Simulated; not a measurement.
# H8N2Si2: what the fields show

Input file:

```
crystal:
  periodic: [false, false, false]
  atoms:
    - {symbol: Si, position_ang: [-0.314485, 0.335966, -0.574122]}
    - {symbol: N, position_ang: [0.911950, 1.343060, 0.417523]}
    - {symbol: N, position_ang: [0.925437, 0.202294, -1.655314]}
    - {symbol: H, position_ang: [1.488324, 1.028756, -0.572263]}
    - {symbol: H, position_ang: [-1.476537, 1.266071, -0.766868]}
    - {symbol: Si, position_ang: [-1.033874, -1.475821, 0.746958]}
    - {symbol: H, position_ang: [0.737517, 2.333542, 0.538599]}
    - {symbol: H, position_ang: [1.293631, 0.949687, 1.269011]}
    - {symbol: H, position_ang: [1.022669, -0.295041, -2.522634]}
    - {symbol: H, position_ang: [-2.021221, -1.076734, 1.791923]}
    - {symbol: H, position_ang: [0.135341, -2.095229, 1.435286]}
    - {symbol: H, position_ang: [-1.668850, -2.516353, -0.108199]}
basis:
  gaussian: {orbitals: def2-TZVPP}
hamiltonian: {xc: pbe0, dispersion: d4}
output: {orbitals: {seedname: orbitals}}
```

Command:

```sh
dft run in.yaml --threads 4 --pin off --events-out ev --progress --plain --max-ram 9574MiB
```

A transition-state structure; geometry: PBE0-D4/def2-TZVP.

Computed with an electronic-structure code, RKS PBE0-D4/def2-TZVPP.

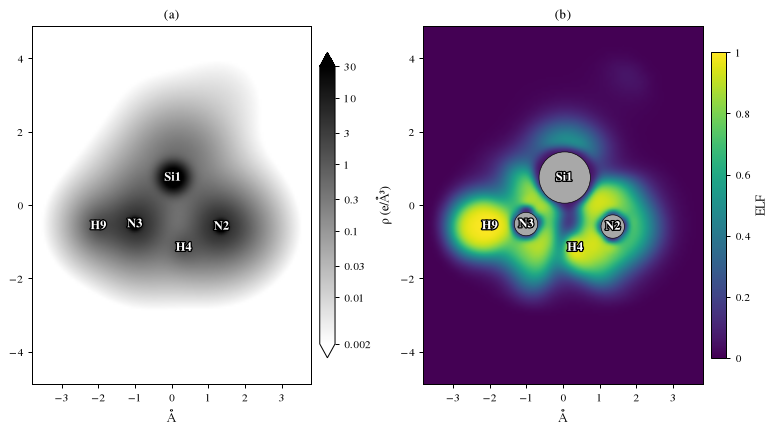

Figure 1. (a) electron density; (b) ELF on the plane of atoms Si1, N2 and H4. Grey discs cover the atomic cores in the ELF map.

Question: What does the map show?

Answer:
- The section cuts through Si, N and H sites.
- Si–N (1.65 Å): ρ at the midpoint is about 1.2 e/Å³; the ELF peaks at about 0.85 between the atoms; a short, strongly polar bond.
- N–H (1.00 Å): ρ is about 2.9 e/Å³ halfway; the ELF climbs to about 1 towards the hydrogen, as it does in any bond to H; a covalent bond by its length.
- Si–N (1.87 Å): ρ at the midpoint is about 0.82 e/Å³; the ELF peaks at about 0.90 between the atoms (a polar covalent bond).

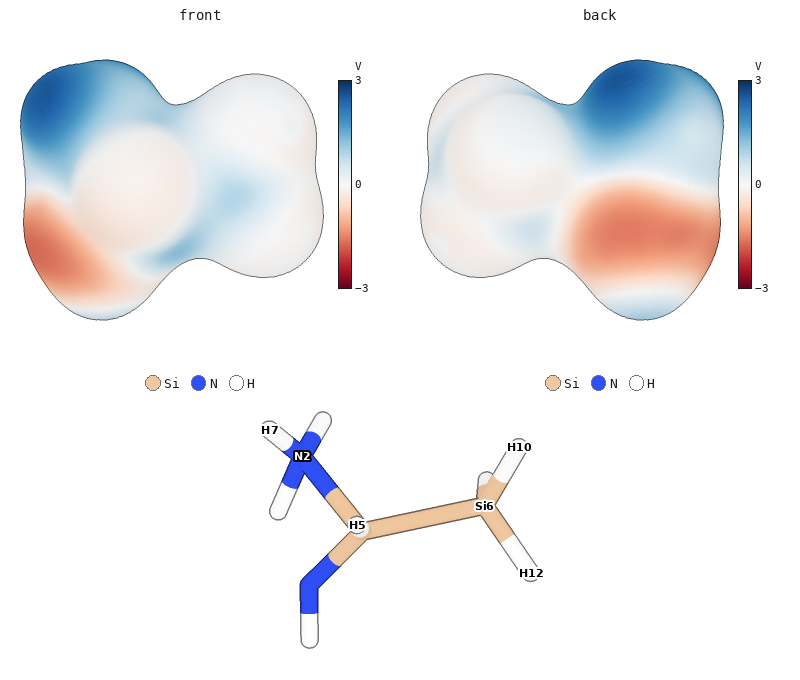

Figure 2. The molecular electrostatic potential painted on the density surface at 0.002 e/bohr³, seen from the front and from behind; the colour scale runs from red (negative) to blue (positive). The bare structure is drawn below in the same view.

Question: Where is the surface potential most negative and most positive?

Answer: The most negative region (about −1.6 V) lies over N3, the most positive (about +2.5 V) over H7 and H8. N3 is a likely acceptor of a hydrogen bond.

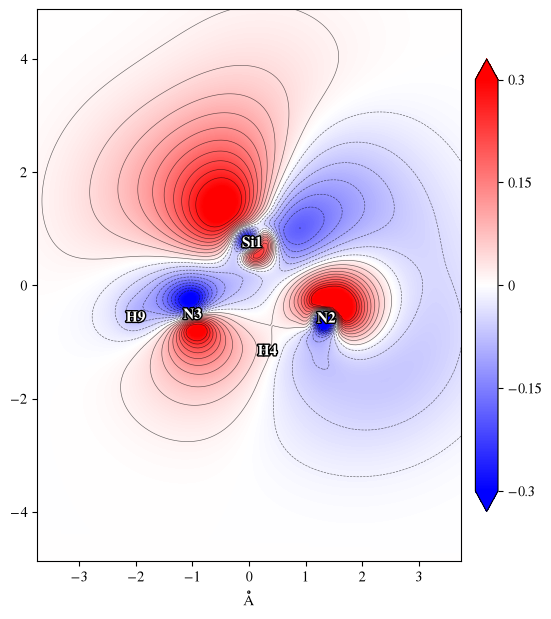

Figure 3. The LUMO on the plane of atoms Si1, N3 and H9 (values in Å⁻³ᐟ²; the overall sign is arbitrary).

Question: What is the character of this orbital?

Answer: Its weight (Hirshfeld) is mainly on Si1 (about 35 %), Si6 (about 20 %), N2 (about 10 %), H8 (about 5 %) and H7 (about 5 %). Its energy is −0.36 eV.

Time and hardware: the PBE0-D4/def2-TZVPP run behind this (12 atoms in its input) took 2.6 s of wall time on 4 threads of Arm Neoverse V2. The host was shared with other jobs. The program was a development build.
